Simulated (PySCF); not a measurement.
Run report: C₃H₉ClOSi₂, excited-state calculation

The run: excited-state calculation of C₃H₉ClOSi₂. Method and program: TDDFT mPW1PW91/def2-SVPD, vertical, gas phase, core orbitals frozen in the response (PySCF 2.14.0).

The geometry comes from this level: GFN2-xTB. It belongs to a series of runs on one base structure; here: mPW1PW91/def2-SVPD; 12 states; conv 1e-08; aux def2-universal-jkfit.

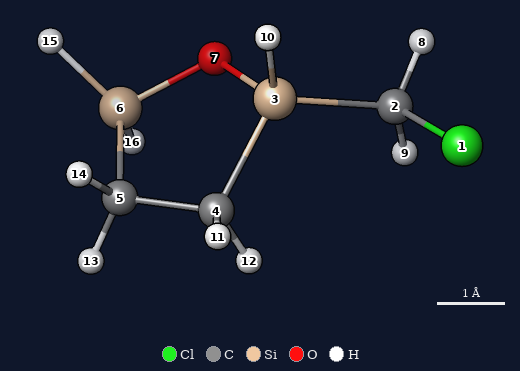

**Figure 1.** The structure as given in the input (ball-and-stick view, seen at a tilt; atoms are numbered from 1 in the order of the input).

Input
```
{"job": {"kind": "uv", "xc": "mPW1PW91", "basis": "def2-SVPD", "nstates": 12, "ntriplets": 0, "tda": false, "scf": {"conv": 1e-08, "aux": "def2-universal-jkfit"}}, "charge": 0, "multiplicity": 1}
Cl     3.115848    -1.643316    -0.809272
C      2.466899    -0.089862    -0.237474
Si     0.804799    -0.417478     0.625538
C     -0.632139    -0.840524    -0.550989
C     -1.881432    -0.142174     0.011535
Si    -1.313071     1.438265     0.919521
O      0.249610     1.009555     1.200730
H      3.205778     0.324267     0.442464
H      2.393920     0.558842    -1.107048
H      0.979922    -1.324474     1.757509
H     -0.810013    -1.907656    -0.677247
H     -0.417585    -0.444259    -1.546425
H     -2.612466     0.033811    -0.777283
H     -2.362767    -0.806732     0.732037
H     -1.931013     1.624464     2.225084
H     -1.263889     2.636216     0.088484
```

The first line tells a small driver script what to run in PySCF; the rest is the geometry in Å.

Machine: 1 CPU thread, shared host.

Command:
```bash
OMP_NUM_THREADS=1 python <driver script> task.json out
```

Log
```
final grid: 128784 points
cycle   1  E = -1233.6554456112  dE =  7.158e-01  |g| = 7.877e-01  |ddm| = 5.335e+00
cycle   2  E = -1233.4310794612  dE =  2.244e-01  |g| = 1.313e+00  |ddm| = 2.558e+00
cycle   3  E = -1233.7784149655  dE = -3.473e-01  |g| = 1.235e-01  |ddm| = 1.544e+00
cycle   4  E = -1233.7813823863  dE = -2.967e-03  |g| = 5.422e-02  |ddm| = 2.694e-01
cycle   5  E = -1233.7821300202  dE = -7.476e-04  |g| = 1.209e-02  |ddm| = 8.040e-02
cycle   6  E = -1233.7821688163  dE = -3.880e-05  |g| = 2.044e-03  |ddm| = 2.508e-02
cycle   7  E = -1233.7821698585  dE = -1.042e-06  |g| = 6.366e-04  |ddm| = 4.540e-03
cycle   8  E = -1233.7821699565  dE = -9.805e-08  |g| = 2.280e-04  |ddm| = 1.260e-03
cycle   9  E = -1233.7821699706  dE = -1.408e-08  |g| = 3.780e-05  |ddm| = 4.434e-04
cycle  10  E = -1233.7821699710  dE = -3.693e-10  |g| = 7.067e-06  |ddm| = 8.900e-05
converged SCF energy = -1233.7821699710

Static polarisability (au): isotropic 97.577, principal 83.769 91.313 117.648

Singlet excitations
state   eV       nm        f      main configurations
  1   6.6464    186.5   0.01479   H->L 0.81, H->L+2 0.13
  2   7.0143    176.8   0.00901   H-1->L 0.93
  3   7.2204    171.7   0.00620   H-2->L 0.71, H-2->L+2 0.19
  4   7.3183    169.4   0.00960   H->L+2 0.63, H-3->L 0.14, H->L 0.10
  5   7.4310    166.8   0.00619   H->L+3 0.75, H-3->L 0.08
  6   7.5064    165.2   0.01476   H-1->L+1 0.32, H-3->L 0.28, H->L+1 0.20
  7   7.6002    163.1   0.00078   H->L+1 0.23, H-1->L+2 0.20, H-3->L 0.18
  8   7.6507    162.1   0.01508   H-1->L+1 0.46, H->L+1 0.30
  9   7.7662    159.6   0.02859   H-1->L+2 0.59, H-3->L 0.17, H->L+1 0.10
 10   7.9140    156.7   0.00173   H-4->L 0.61
 11   7.9573    155.8   0.00950   H-2->L+3 0.47, H-2->L+2 0.31, H-1->L+3 0.08
 12   8.0304    154.4   0.00218   H-1->L+3 0.39, H->L+4 0.31
```

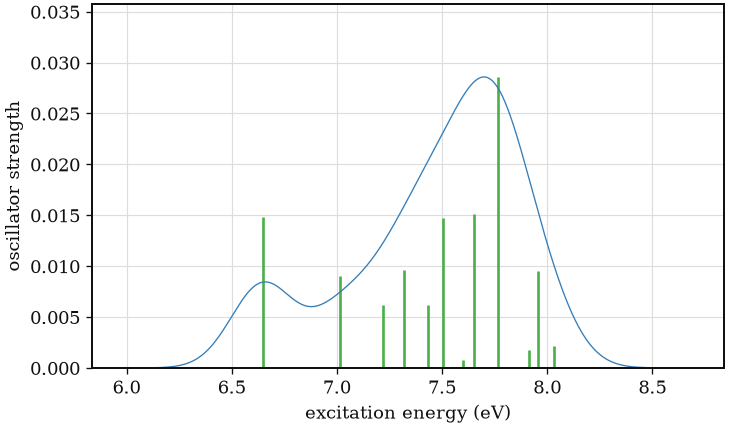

**Figure 2.** Computed excitations as sticks (degenerate states added up, dark ones marked on the axis), with a Gaussian envelope of 0.35 eV full width at half maximum, scaled to the tallest. Of the 12 states the lowest lies at 6.65 eV (f = 0.015); the strongest line is at 7.77 eV, or 160 nm (f = 0.029).

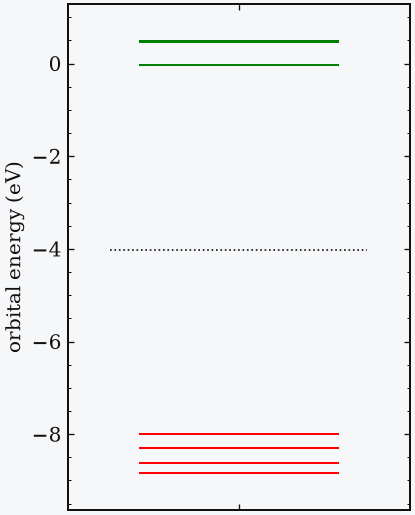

**Figure 3.** Orbital energies near the frontier; the dotted line parts filled from empty levels, and levels within 0.02 eV of each other stand side by side. Highest filled −8.00 eV, lowest empty −0.04 eV, 7.96 eV apart.

Key numbers

| quantity | value |
| --- | --- |
| outcome | converged |
| total energy | −1233.782170 hartree |
| HOMO | −8.00 eV |
| LUMO | −0.04 eV |
| dipole moment | 1.96 D |
| mean polarisability | 97.58 a.u. |
| lowest excitation | 6.65 eV |
| wall time | 1.7 min |
| peak memory | 0.94 GiB |

Remarks

Settings noted for this run: mPW1PW91/def2-SVPD; 12 states; conv 1e-08; aux def2-universal-jkfit.
